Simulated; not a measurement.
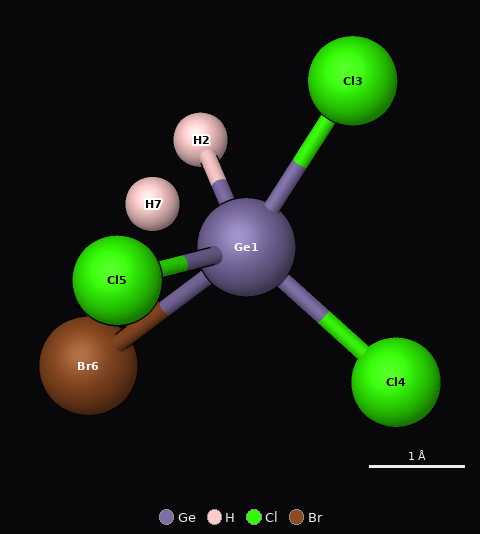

*The input geometry (ball-and-stick view, seen at a tilt; atoms are numbered from 1 in the order of the input). Sticks mark near contacts.*

Bond lengths as drawn: Br–Ge 2.73 Å, Cl–Ge 2.15 to 2.19 Å and Ge–H 1.80 Å.

# Run report: GeH₂BrCl₃, molecular dynamics (part 1 of 3)

System: GeH₂BrCl₃.
Method: RKS B3LYP/def2-SVP.

It belongs to a series of runs on one base structure; here: dynamics from the highest image of the converged band. Figures and captions count atoms from 1; the log counts them from 0 in places.

Input
```yaml
crystal:
  periodic: [false, false, false]
  atoms:
    - { symbol: Ge, position_ang: [-0.293867, 1.0e-06, -0.07089] }
    - { symbol: H, position_ang: [0.000623, -2.0e-06, 1.706823] }
    - { symbol: Cl, position_ang: [1.899176, 3.0e-06, -0.1432] }
    - { symbol: Cl, position_ang: [-0.775389, 1.85449, -1.052133] }
    - { symbol: Cl, position_ang: [-0.775384, -1.854486, -1.052139] }
    - { symbol: Br, position_ang: [-2.662107, 0.0, 1.290796] }
    - { symbol: H, position_ang: [-0.913754, -5.0e-06, 1.846444] }
basis:
  gaussian: { orbitals: def2-SVP }
hamiltonian:
  xc: b3lyp
md:
  timestep: 0.5
  n_steps: 200
  ensemble: nve
  temperature: 100.0
  initial_velocities: maxwell_boltzmann
  seed: 6099
```

Hardware: 4 threads of Arm Neoverse V1, 24 GiB of memory available, shared host.

Launched with:
```bash
dft run input.yaml --threads 4 --pin off --max-ram 5120MiB --backend cpu --events-out ev --progress --plain --runs-dir out
```

What the program printed
```
Engine: dft, aarch64-unknown-linux-gnu
Functional definition: B3LYP
  parameter a0 = 0.2
  parameter ax = 0.72
  parameter ac = 0.81
  exchange = (1 - a0 - ax)*slater_x + ax*b88_x + a0*exact_x
  correlation = (1 - ac)*vwn_rpa_c + ac*lyp_c
1284 factors; integrals over basis functions are off by at most 4.1e-4 eV
mean field evaluation 1: about -164140.4924 eV, gradient 2.9e1 eV
mean field evaluation 2: about -164136.8198 eV, gradient 5.0e1 eV
mean field evaluation 4: about -164142.2554 eV, gradient 1.8e0 eV
mean field evaluation 8: about -164142.2773 eV, gradient 9.5e-2 eV
mean field evaluation 16: about -164142.2773 eV, gradient 7.1e-5 eV
mean field -164142.27727659 eV, -6032.1174302832 hartree, gradient 7.1e-5 eV, S^2 0.000000; 0 other end points of the search recorded, 0 dependent functions left out
the calculation of the forces begins
reference -164142.27753835 eV, -6032.1174399026 hartree; 60, 60 occupied and 68, 68 virtual orbitals, 1284 factors
md step     0: t =     0.00 fs  T =   100.0 K  F+E_penalty+E_count = -164142.27727659 eV  E_kin = 0.064630 eV  conserved = -164142.21264659 eV  (27 SCF iters)
these checks for a lower state are left out or cut short: starts, cluster_reference, orbital_swaps, neighbouring_geometries, increment
1284 factors; integrals over basis functions are off by at most 4.4e-4 eV
mean field -164142.27725713 eV, -6032.1174295681 hartree, gradient 9.9e-6 eV, S^2 0.000000; 0 other end points of the search recorded, 0 dependent functions left out
the calculation of the forces begins
reference -164142.27751893 eV, -6032.1174391889 hartree; 60, 60 occupied and 68, 68 virtual orbitals, 1284 factors
md step     1: t =     0.50 fs  T =   100.0 K  F+E_penalty+E_count = -164142.27725713 eV  E_kin = 0.064617 eV  conserved = -164142.21264048 eV  (27 SCF iters)
[... from here on the SCF iterations and repeated set-up lines of each step are left out, up to the last step ...]
md step     2: t =     1.00 fs  T =   100.1 K  F+E_penalty+E_count = -164142.27730282 eV  E_kin = 0.064670 eV  conserved = -164142.21263267 eV  (28 SCF iters)
md step     3: t =     1.50 fs  T =   100.4 K  F+E_penalty+E_count = -164142.27752221 eV  E_kin = 0.064899 eV  conserved = -164142.21262368 eV  (27 SCF iters)
md step     4: t =     2.00 fs  T =   101.2 K  F+E_penalty+E_count = -164142.27804489 eV  E_kin = 0.065431 eV  conserved = -164142.21261378 eV  (27 SCF iters)
md step     5: t =     2.50 fs  T =   102.8 K  F+E_penalty+E_count = -164142.27901849 eV  E_kin = 0.066415 eV  conserved = -164142.21260356 eV  (27 SCF iters)
md step     6: t =     3.00 fs  T =   105.2 K  F+E_penalty+E_count = -164142.28060614 eV  E_kin = 0.068015 eV  conserved = -164142.21259148 eV  (27 SCF iters)
md step     7: t =     3.50 fs  T =   109.0 K  F+E_penalty+E_count = -164142.28299409 eV  E_kin = 0.070416 eV  conserved = -164142.21257776 eV  (27 SCF iters)
md step     8: t =     4.00 fs  T =   114.2 K  F+E_penalty+E_count = -164142.28639650 eV  E_kin = 0.073835 eV  conserved = -164142.21256166 eV  (27 SCF iters)
md step     9: t =     4.50 fs  T =   121.5 K  F+E_penalty+E_count = -164142.29106673 eV  E_kin = 0.078524 eV  conserved = -164142.21254258 eV  (26 SCF iters)
md step    10: t =     5.00 fs  T =   131.2 K  F+E_penalty+E_count = -164142.29730942 eV  E_kin = 0.084789 eV  conserved = -164142.21251995 eV  (27 SCF iters)
md step    11: t =     5.50 fs  T =   143.9 K  F+E_penalty+E_count = -164142.30549283 eV  E_kin = 0.093000 eV  conserved = -164142.21249278 eV  (28 SCF iters)
md step    12: t =     6.00 fs  T =   160.3 K  F+E_penalty+E_count = -164142.31606076 eV  E_kin = 0.103599 eV  conserved = -164142.21246139 eV  (27 SCF iters)
md step    13: t =     6.50 fs  T =   181.2 K  F+E_penalty+E_count = -164142.32953495 eV  E_kin = 0.117108 eV  conserved = -164142.21242674 eV  (27 SCF iters)
md step    14: t =     7.00 fs  T =   207.5 K  F+E_penalty+E_count = -164142.34650473 eV  E_kin = 0.134112 eV  conserved = -164142.21239225 eV  (27 SCF iters)
md step    15: t =     7.50 fs  T =   240.2 K  F+E_penalty+E_count = -164142.36758646 eV  E_kin = 0.155223 eV  conserved = -164142.21236383 eV  (28 SCF iters)
md step    16: t =     8.00 fs  T =   280.0 K  F+E_penalty+E_count = -164142.39333846 eV  E_kin = 0.180985 eV  conserved = -164142.21235359 eV  (27 SCF iters)
md step    17: t =     8.50 fs  T =   327.6 K  F+E_penalty+E_count = -164142.42409863 eV  E_kin = 0.211717 eV  conserved = -164142.21238121 eV  (27 SCF iters)
md step    18: t =     9.00 fs  T =   382.5 K  F+E_penalty+E_count = -164142.45971519 eV  E_kin = 0.247240 eV  conserved = -164142.21247501 eV  (27 SCF iters)
md step    19: t =     9.50 fs  T =   443.3 K  F+E_penalty+E_count = -164142.49915297 eV  E_kin = 0.286481 eV  conserved = -164142.21267204 eV  (27 SCF iters)
md step    20: t =    10.00 fs  T =   505.9 K  F+E_penalty+E_count = -164142.53999870 eV  E_kin = 0.326991 eV  conserved = -164142.21300801 eV  (27 SCF iters)
md step    21: t =    10.50 fs  T =   564.0 K  F+E_penalty+E_count = -164142.57800833 eV  E_kin = 0.364512 eV  conserved = -164142.21349656 eV  (27 SCF iters)
md step    22: t =    11.00 fs  T =   608.0 K  F+E_penalty+E_count = -164142.60701258 eV  E_kin = 0.392922 eV  conserved = -164142.21409071 eV  (27 SCF iters)
md step    23: t =    11.50 fs  T =   626.8 K  F+E_penalty+E_count = -164142.61972501 eV  E_kin = 0.405080 eV  conserved = -164142.21464542 eV  (27 SCF iters)
md step    24: t =    12.00 fs  T =   611.3 K  F+E_penalty+E_count = -164142.60999495 eV  E_kin = 0.395092 eV  conserved = -164142.21490326 eV  (27 SCF iters)
md step    25: t =    12.50 fs  T =   560.0 K  F+E_penalty+E_count = -164142.57651945 eV  E_kin = 0.361930 eV  conserved = -164142.21458965 eV  (26 SCF iters)
md step    26: t =    13.00 fs  T =   484.2 K  F+E_penalty+E_count = -164142.52657435 eV  E_kin = 0.312954 eV  conserved = -164142.21362009 eV  (26 SCF iters)
md step    27: t =    13.50 fs  T =   409.1 K  F+E_penalty+E_count = -164142.47674166 eV  E_kin = 0.264428 eV  conserved = -164142.21231405 eV  (26 SCF iters)
md step    28: t =    14.00 fs  T =   365.9 K  F+E_penalty+E_count = -164142.44782415 eV  E_kin = 0.236494 eV  conserved = -164142.21133051 eV  (26 SCF iters)
md step    29: t =    14.50 fs  T =   377.3 K  F+E_penalty+E_count = -164142.45511473 eV  E_kin = 0.243879 eV  conserved = -164142.21123552 eV  (25 SCF iters)
md step    30: t =    15.00 fs  T =   446.0 K  F+E_penalty+E_count = -164142.50028826 eV  E_kin = 0.288245 eV  conserved = -164142.21204287 eV  (26 SCF iters)
md step    31: t =    15.50 fs  T =   553.9 K  F+E_penalty+E_count = -164142.57121090 eV  E_kin = 0.357969 eV  conserved = -164142.21324143 eV  (26 SCF iters)
md step    32: t =    16.00 fs  T =   673.1 K  F+E_penalty+E_count = -164142.64928486 eV  E_kin = 0.435028 eV  conserved = -164142.21425691 eV  (26 SCF iters)
md step    33: t =    16.50 fs  T =   778.6 K  F+E_penalty+E_count = -164142.71802784 eV  E_kin = 0.503222 eV  conserved = -164142.21480633 eV  (26 SCF iters)
md step    34: t =    17.00 fs  T =   855.2 K  F+E_penalty+E_count = -164142.76765248 eV  E_kin = 0.552741 eV  conserved = -164142.21491181 eV  (26 SCF iters)
md step    35: t =    17.50 fs  T =   898.1 K  F+E_penalty+E_count = -164142.79515969 eV  E_kin = 0.580434 eV  conserved = -164142.21472529 eV  (26 SCF iters)
md step    36: t =    18.00 fs  T =   909.6 K  F+E_penalty+E_count = -164142.80228990 eV  E_kin = 0.587899 eV  conserved = -164142.21439071 eV  (26 SCF iters)
md step    37: t =    18.50 fs  T =   896.5 K  F+E_penalty+E_count = -164142.79339578 eV  E_kin = 0.579398 eV  conserved = -164142.21399772 eV  (26 SCF iters)
md step    38: t =    19.00 fs  T =   867.1 K  F+E_penalty+E_count = -164142.77401788 eV  E_kin = 0.560424 eV  conserved = -164142.21359435 eV  (26 SCF iters)
md step    39: t =    19.50 fs  T =   830.7 K  F+E_penalty+E_count = -164142.75006831 eV  E_kin = 0.536861 eV  conserved = -164142.21320733 eV  (27 SCF iters)
md step    40: t =    20.00 fs  T =   796.0 K  F+E_penalty+E_count = -164142.72733381 eV  E_kin = 0.514475 eV  conserved = -164142.21285849 eV  (27 SCF iters)
md step    41: t =    20.50 fs  T =   771.4 K  F+E_penalty+E_count = -164142.71110451 eV  E_kin = 0.498539 eV  conserved = -164142.21256506 eV  (27 SCF iters)
md step    42: t =    21.00 fs  T =   763.6 K  F+E_penalty+E_count = -164142.70586741 eV  E_kin = 0.493525 eV  conserved = -164142.21234223 eV  (26 SCF iters)
md step    43: t =    21.50 fs  T =   778.0 K  F+E_penalty+E_count = -164142.71501765 eV  E_kin = 0.502805 eV  conserved = -164142.21221243 eV  (26 SCF iters)
md step    44: t =    22.00 fs  T =   817.5 K  F+E_penalty+E_count = -164142.74052131 eV  E_kin = 0.528325 eV  conserved = -164142.21219604 eV  (26 SCF iters)
md step    45: t =    22.50 fs  T =   882.3 K  F+E_penalty+E_count = -164142.78255012 eV  E_kin = 0.570228 eV  conserved = -164142.21232211 eV  (26 SCF iters)
md step    46: t =    23.00 fs  T =   969.3 K  F+E_penalty+E_count = -164142.83907906 eV  E_kin = 0.626468 eV  conserved = -164142.21261140 eV  (26 SCF iters)
md step    47: t =    23.50 fs  T =  1071.5 K  F+E_penalty+E_count = -164142.90559616 eV  E_kin = 0.692529 eV  conserved = -164142.21306691 eV  (26 SCF iters)
md step    48: t =    24.00 fs  T =  1178.2 K  F+E_penalty+E_count = -164142.97511917 eV  E_kin = 0.761467 eV  conserved = -164142.21365191 eV  (26 SCF iters)
md step    49: t =    24.50 fs  T =  1275.8 K  F+E_penalty+E_count = -164143.03883945 eV  E_kin = 0.824574 eV  conserved = -164142.21426532 eV  (26 SCF iters)
md step    50: t =    25.00 fs  T =  1350.8 K  F+E_penalty+E_count = -164143.08774059 eV  E_kin = 0.873017 eV  conserved = -164142.21472399 eV  (26 SCF iters)
md step    51: t =    25.50 fs  T =  1393.5 K  F+E_penalty+E_count = -164143.11538053 eV  E_kin = 0.900588 eV  conserved = -164142.21479291 eV  (26 SCF iters)
md step    52: t =    26.00 fs  T =  1403.4 K  F+E_penalty+E_count = -164143.12130095 eV  E_kin = 0.906998 eV  conserved = -164142.21430337 eV  (26 SCF iters)
md step    53: t =    26.50 fs  T =  1392.5 K  F+E_penalty+E_count = -164143.11330690 eV  E_kin = 0.899978 eV  conserved = -164142.21332848 eV  (27 SCF iters)
md step    54: t =    27.00 fs  T =  1382.9 K  F+E_penalty+E_count = -164143.10608589 eV  E_kin = 0.893785 eV  conserved = -164142.21230118 eV  (26 SCF iters)
md step    55: t =    27.50 fs  T =  1397.1 K  F+E_penalty+E_count = -164143.11480158 eV  E_kin = 0.902968 eV  conserved = -164142.21183322 eV  (26 SCF iters)
md step    56: t =    28.00 fs  T =  1445.2 K  F+E_penalty+E_count = -164143.14633580 eV  E_kin = 0.934060 eV  conserved = -164142.21227597 eV  (26 SCF iters)
md step    57: t =    28.50 fs  T =  1517.8 K  F+E_penalty+E_count = -164143.19435658 eV  E_kin = 0.980952 eV  conserved = -164142.21340434 eV  (26 SCF iters)
md step    58: t =    29.00 fs  T =  1590.5 K  F+E_penalty+E_count = -164143.24253123 eV  E_kin = 1.027949 eV  conserved = -164142.21458242 eV  (26 SCF iters)
md step    59: t =    29.50 fs  T =  1637.6 K  F+E_penalty+E_count = -164143.27360847 eV  E_kin = 1.058373 eV  conserved = -164142.21523502 eV  (26 SCF iters)
md step    60: t =    30.00 fs  T =  1644.2 K  F+E_penalty+E_count = -164143.27781697 eV  E_kin = 1.062651 eV  conserved = -164142.21516637 eV  (26 SCF iters)
md step    61: t =    30.50 fs  T =  1611.3 K  F+E_penalty+E_count = -164143.25594788 eV  E_kin = 1.041402 eV  conserved = -164142.21454571 eV  (27 SCF iters)
md step    62: t =    31.00 fs  T =  1552.5 K  F+E_penalty+E_count = -164143.21707578 eV  E_kin = 1.003361 eV  conserved = -164142.21371525 eV  (26 SCF iters)
md step    63: t =    31.50 fs  T =  1486.3 K  F+E_penalty+E_count = -164143.17358261 eV  E_kin = 0.960586 eV  conserved = -164142.21299680 eV  (25 SCF iters)
md step    64: t =    32.00 fs  T =  1429.3 K  F+E_penalty+E_count = -164143.13633812 eV  E_kin = 0.923763 eV  conserved = -164142.21257550 eV  (26 SCF iters)
md step    65: t =    32.50 fs  T =  1391.6 K  F+E_penalty+E_count = -164143.11184613 eV  E_kin = 0.899377 eV  conserved = -164142.21246924 eV  (26 SCF iters)
md step    66: t =    33.00 fs  T =  1376.0 K  F+E_penalty+E_count = -164143.10185590 eV  E_kin = 0.889281 eV  conserved = -164142.21257499 eV  (26 SCF iters)
md step    67: t =    33.50 fs  T =  1380.2 K  F+E_penalty+E_count = -164143.10480313 eV  E_kin = 0.892051 eV  conserved = -164142.21275217 eV  (26 SCF iters)
md step    68: t =    34.00 fs  T =  1400.3 K  F+E_penalty+E_count = -164143.11787934 eV  E_kin = 0.904987 eV  conserved = -164142.21289231 eV  (26 SCF iters)
md step    69: t =    34.50 fs  T =  1432.3 K  F+E_penalty+E_count = -164143.13866222 eV  E_kin = 0.925706 eV  conserved = -164142.21295659 eV  (26 SCF iters)
md step    70: t =    35.00 fs  T =  1474.3 K  F+E_penalty+E_count = -164143.16577615 eV  E_kin = 0.952811 eV  conserved = -164142.21296517 eV  (26 SCF iters)
md step    71: t =    35.50 fs  T =  1525.1 K  F+E_penalty+E_count = -164143.19864893 eV  E_kin = 0.985675 eV  conserved = -164142.21297407 eV  (26 SCF iters)
md step    72: t =    36.00 fs  T =  1583.9 K  F+E_penalty+E_count = -164143.23671085 eV  E_kin = 1.023660 eV  conserved = -164142.21305035 eV  (26 SCF iters)
md step    73: t =    36.50 fs  T =  1648.1 K  F+E_penalty+E_count = -164143.27843589 eV  E_kin = 1.065188 eV  conserved = -164142.21324757 eV  (26 SCF iters)
md step    74: t =    37.00 fs  T =  1712.8 K  F+E_penalty+E_count = -164143.32057949 eV  E_kin = 1.106992 eV  conserved = -164142.21358721 eV  (26 SCF iters)
md step    75: t =    37.50 fs  T =  1769.9 K  F+E_penalty+E_count = -164143.35792737 eV  E_kin = 1.143890 eV  conserved = -164142.21403753 eV  (26 SCF iters)
md step    76: t =    38.00 fs  T =  1809.4 K  F+E_penalty+E_count = -164143.38389478 eV  E_kin = 1.169413 eV  conserved = -164142.21448151 eV  (26 SCF iters)
md step    77: t =    38.50 fs  T =  1822.1 K  F+E_penalty+E_count = -164143.39234870 eV  E_kin = 1.177632 eV  conserved = -164142.21471634 eV  (26 SCF iters)
md step    78: t =    39.00 fs  T =  1804.4 K  F+E_penalty+E_count = -164143.38069008 eV  E_kin = 1.166196 eV  conserved = -164142.21449437 eV  (26 SCF iters)
md step    79: t =    39.50 fs  T =  1763.5 K  F+E_penalty+E_count = -164143.35339771 eV  E_kin = 1.139726 eV  conserved = -164142.21367188 eV  (26 SCF iters)
md step    80: t =    40.00 fs  T =  1719.6 K  F+E_penalty+E_count = -164143.32379841 eV  E_kin = 1.111378 eV  conserved = -164142.21242043 eV  (26 SCF iters)
md step    81: t =    40.50 fs  T =  1701.7 K  F+E_penalty+E_count = -164143.31112032 eV  E_kin = 1.099811 eV  conserved = -164142.21130915 eV  (26 SCF iters)
md step    82: t =    41.00 fs  T =  1734.4 K  F+E_penalty+E_count = -164143.33196296 eV  E_kin = 1.120932 eV  conserved = -164142.21103061 eV  (27 SCF iters)
md step    83: t =    41.50 fs  T =  1823.4 K  F+E_penalty+E_count = -164143.39034857 eV  E_kin = 1.178483 eV  conserved = -164142.21186540 eV  (26 SCF iters)
md step    84: t =    42.00 fs  T =  1950.1 K  F+E_penalty+E_count = -164143.47377011 eV  E_kin = 1.260346 eV  conserved = -164142.21342453 eV  (31 SCF iters)
md step    85: t =    42.50 fs  T =  2079.2 K  F+E_penalty+E_count = -164143.55877869 eV  E_kin = 1.343817 eV  conserved = -164142.21496190 eV  (31 SCF iters)
md step    86: t =    43.00 fs  T =  2175.4 K  F+E_penalty+E_count = -164143.62186461 eV  E_kin = 1.405974 eV  conserved = -164142.21589079 eV  (31 SCF iters)
md step    87: t =    43.50 fs  T =  2216.2 K  F+E_penalty+E_count = -164143.64832846 eV  E_kin = 1.432301 eV  conserved = -164142.21602740 eV  (31 SCF iters)
md step    88: t =    44.00 fs  T =  2197.0 K  F+E_penalty+E_count = -164143.63543144 eV  E_kin = 1.419931 eV  conserved = -164142.21549996 eV  (31 SCF iters)
md step    89: t =    44.50 fs  T =  2129.4 K  F+E_penalty+E_count = -164143.59079411 eV  E_kin = 1.376229 eV  conserved = -164142.21456518 eV  (30 SCF iters)
md step    90: t =    45.00 fs  T =  2034.8 K  F+E_penalty+E_count = -164143.52857944 eV  E_kin = 1.315080 eV  conserved = -164142.21349914 eV  (30 SCF iters)
md step    91: t =    45.50 fs  T =  1938.2 K  F+E_penalty+E_count = -164143.46520461 eV  E_kin = 1.252653 eV  conserved = -164142.21255168 eV  (30 SCF iters)
md step    92: t =    46.00 fs  T =  1862.1 K  F+E_penalty+E_count = -164143.41539626 eV  E_kin = 1.203482 eV  conserved = -164142.21191423 eV  (30 SCF iters)
md step    93: t =    46.50 fs  T =  1821.9 K  F+E_penalty+E_count = -164143.38916820 eV  E_kin = 1.177492 eV  conserved = -164142.21167641 eV  (31 SCF iters)
md step    94: t =    47.00 fs  T =  1823.6 K  F+E_penalty+E_count = -164143.39036926 eV  E_kin = 1.178565 eV  conserved = -164142.21180474 eV  (30 SCF iters)
md step    95: t =    47.50 fs  T =  1864.4 K  F+E_penalty+E_count = -164143.41711331 eV  E_kin = 1.204944 eV  conserved = -164142.21216893 eV  (31 SCF iters)
md step    96: t =    48.00 fs  T =  1935.7 K  F+E_penalty+E_count = -164143.46367774 eV  E_kin = 1.251064 eV  conserved = -164142.21261416 eV  (30 SCF iters)
md step    97: t =    48.50 fs  T =  2026.6 K  F+E_penalty+E_count = -164143.52283954 eV  E_kin = 1.309810 eV  conserved = -164142.21302922 eV  (30 SCF iters)
md step    98: t =    49.00 fs  T =  2126.3 K  F+E_penalty+E_count = -164143.58762795 eV  E_kin = 1.374252 eV  conserved = -164142.21337608 eV  (30 SCF iters)
md step    99: t =    49.50 fs  T =  2225.5 K  F+E_penalty+E_count = -164143.65200835 eV  E_kin = 1.438326 eV  conserved = -164142.21368231 eV  (30 SCF iters)
md step   100: t =    50.00 fs  T =  2315.7 K  F+E_penalty+E_count = -164143.71062032 eV  E_kin = 1.496621 eV  conserved = -164142.21399946 eV  (26 SCF iters)
md step   101: t =    50.50 fs  T =  2388.6 K  F+E_penalty+E_count = -164143.75812734 eV  E_kin = 1.543766 eV  conserved = -164142.21436093 eV  (31 SCF iters)
md step   102: t =    51.00 fs  T =  2435.6 K  F+E_penalty+E_count = -164143.78884578 eV  E_kin = 1.574110 eV  conserved = -164142.21473530 eV  (31 SCF iters)
md step   103: t =    51.50 fs  T =  2448.3 K  F+E_penalty+E_count = -164143.79731128 eV  E_kin = 1.582310 eV  conserved = -164142.21500141 eV  (29 SCF iters)
md step   104: t =    52.00 fs  T =  2421.9 K  F+E_penalty+E_count = -164143.78019070 eV  E_kin = 1.565243 eV  conserved = -164142.21494756 eV  (28 SCF iters)
md step   105: t =    52.50 fs  T =  2359.6 K  F+E_penalty+E_count = -164143.73939446 eV  E_kin = 1.525040 eV  conserved = -164142.21435472 eV  (28 SCF iters)
```

Time and hardware: the B3LYP/def2-SVP dynamics run behind this (7 atoms in its input) took 10 min (wall time) on 4 threads of Arm Neoverse V1. The machine was shared with other jobs. The program was a development build.
